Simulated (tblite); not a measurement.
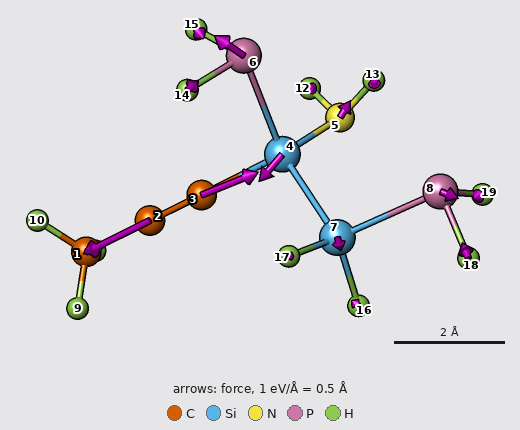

Starting geometry of C3H11NP2Si2 with the computed forces as purple arrows. Style: ball-and-stick. Shown at a tilt.

Method: tblite, GFN2-xTB geometry optimisation, gas phase. 

> What follows when this structure is relaxed?

It isn't relaxed: the largest force vector, on a C atom, is 3.17 eV/Å. The final displacements have little in common with the starting forces (cosine between the two patterns 0.07). The energy falls by 0.429 eV in 270 geometry steps. The atom that moves furthest after the best rigid fit is an H atom (2.85 Å). Largest moves by element: H 2.85 Å, P 1.99 Å, N 0.88 Å, Si 0.78 Å, C 0.73 Å. Some distances before and after: P–Si 2.209 → 2.260 Å, H–P 1.427 → 1.379 Å, C–C 1.478 → 1.445 Å, C–C 1.187 → 1.207 Å. Bond angles that change, for instance: Si–N–H 108.6° → 121.6°, Si–N–H 108.9° → 119.6°, N–Si–Si 114.4° → 106.6°. Among other motions, groups turn about Si–Si by about 95°.

Timing: the GFN2-xTB geometry optimisation behind this (19 atoms in its input) took 5.4 s on one thread of Arm Neoverse N1, with a peak memory of 0.18 GiB. The host was shared, so the time is rough.
